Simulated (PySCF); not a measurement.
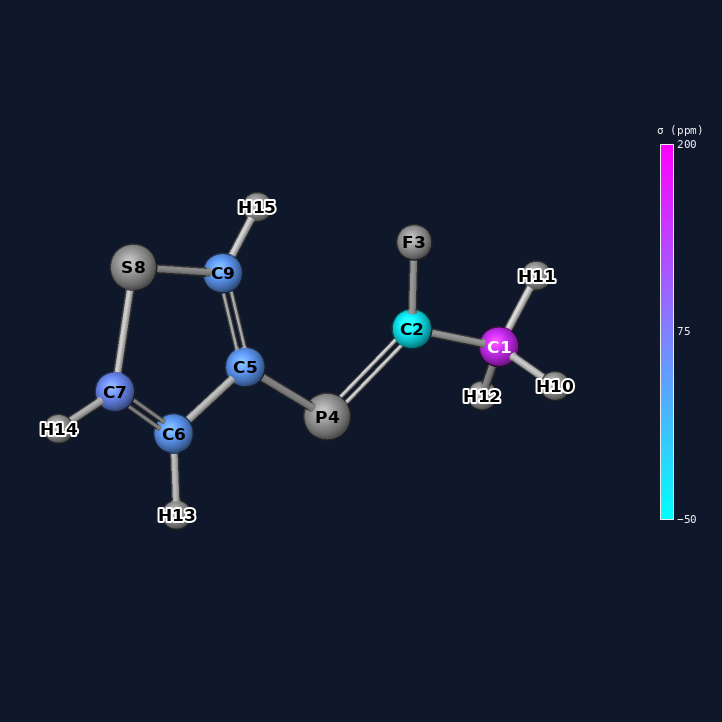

Atoms are coloured by their isotropic NMR shieldings (C only, the others grey). Geometry: a frame of a GFN2-xTB molecular-dynamics simulation, not a minimum. Properties computed with GIAO PBE0/pcSseg-1 NMR shielding, non-relativistic, gas phase (PySCF 2.14.0).

Give the isotropic NMR shieldings of the C atoms atom by atom.

| atom | σ (ppm) |
| --- | --- |
| C1 | 157.6 |
| C2 | −37.7 |
| C5 | 45.6 |
| C6 | 44.6 |
| C7 | 59.3 |
| C9 | 45.7 |

Timing: the PBE0/pcSseg-1 NMR shielding run behind this (15 atoms in its input) needed 80 s of wall time on one thread (processor not recorded).
